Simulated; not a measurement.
FOSi2 (doublet)

```xyz
4

F     0.1359    1.6868    0.0703
O    -0.5923   -0.7942    0.1127
Si   -0.0863    0.4782   -1.0208
Si    0.8537   -1.5851    0.2482
```

Geometry: r2SCAN-D4/def2-SVP.

Level of theory: isolated molecule in a Gaussian basis; Kohn-Sham density functional theory, functional PBE0.

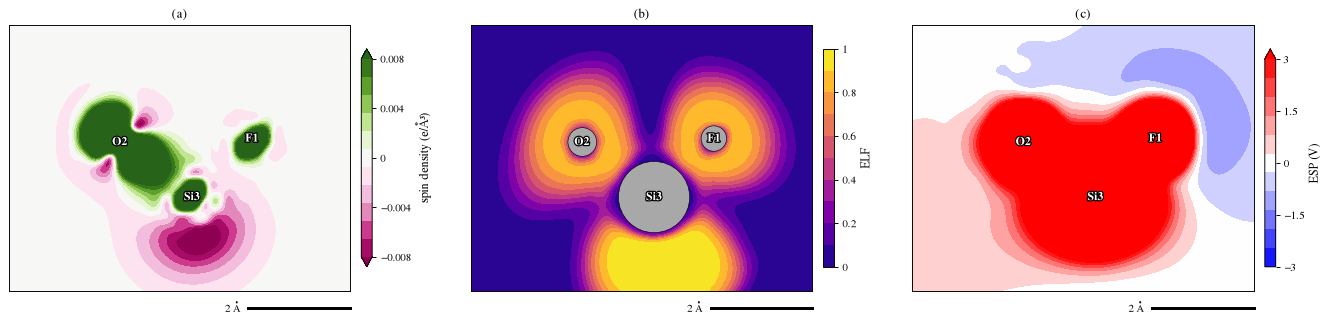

Figure 1. (a) spin density (α minus β); (b) ELF; (c) molecular electrostatic potential on the plane of atoms F1, Si3 and O2. Grey discs cover the atomic cores in the ELF map.

### Read the bonding off the picture.

The plane passes through F, O and Si nuclei.
Si–F (1.64 Å): the ELF peaks at about 0.85 in the valence shell of F, 0.6 Å from its nucleus, and is about 0.50 at the midpoint.
Si–O (1.78 Å): the ELF peaks at about 0.85 between the atoms (a shared but strongly polarised pair).
The ELF also peaks beside Si3, O2 and F1, away from the bonds: non-bonding electrons, paired or unpaired.
The unpaired spin (1 electron) lies mostly on Si4 (about 0.6), Si3 (about 0.3) and O2 (about 0.1), in electrons by Hirshfeld's partition.
In this plane, outside the dense part of the molecule, the potential is most negative (−1.1 V) near F1.

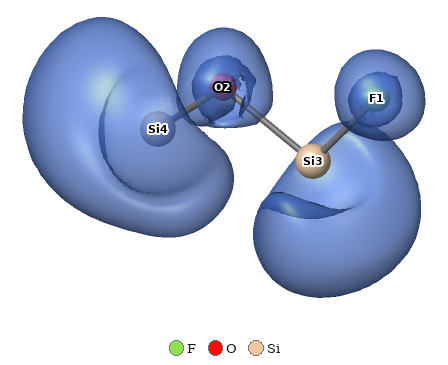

Figure 2. Isosurface of the electron localisation function at 0.8 (blue), seen from one side. Core shells and regions of very low density are left out.

### What do the ELF domains correspond to?

The ELF exceeds this value in two lobes on Si, pointing away from the bonds (non-bonding electrons), one region wrapped around F (its lone pairs, merged into a ring or cap) and one region wrapped around O (its lone pairs, merged into a ring or cap). Profiles from the grid: Si–O (1.65 Å): the ELF peaks at about 0.85 between the atoms, as expected for a shared but strongly polarised pair.

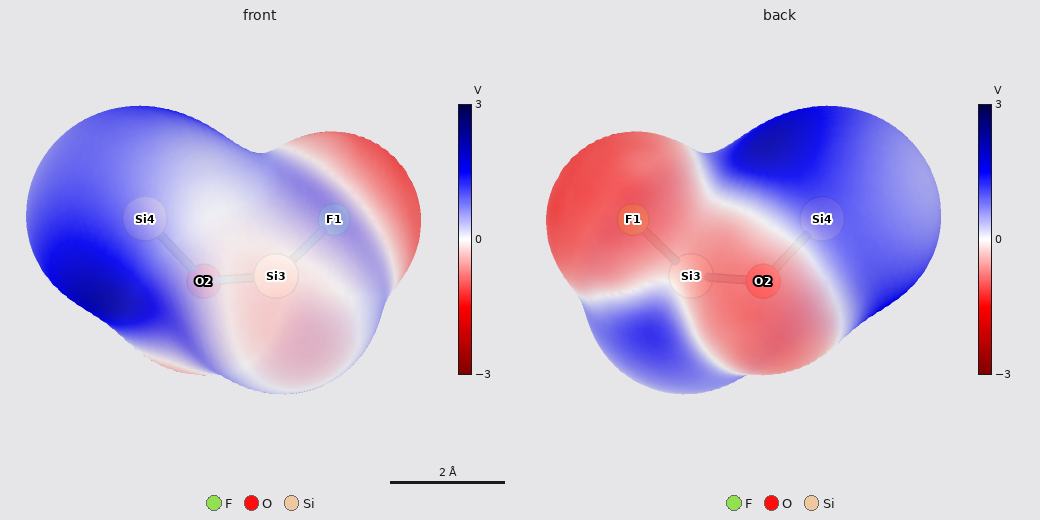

Figure 3. The molecular electrostatic potential painted on the density surface at 0.002 e/bohr³, seen from the front and from behind; the colour scale runs from red (negative) to blue (positive).

### Which sites attract a positive test charge, and which a negative one?

A positive charge is drawn to the negative regions and a negative charge to the positive ones. The most negative region (about −1.1 V) lies over F1, the most positive (about +2.2 V) over Si4.

Run time: the run behind this (4 atoms in its input) took 14 s of wall time on one thread of Intel Xeon Platinum 8259CL (Skylake/Cascade Lake). Command: `dft run input.yaml --threads 1 --pin off --max-ram 2610MiB --events-out events.jsonl --progress --plain --runs-dir runs`. The host was shared with other jobs. The program was a development build.
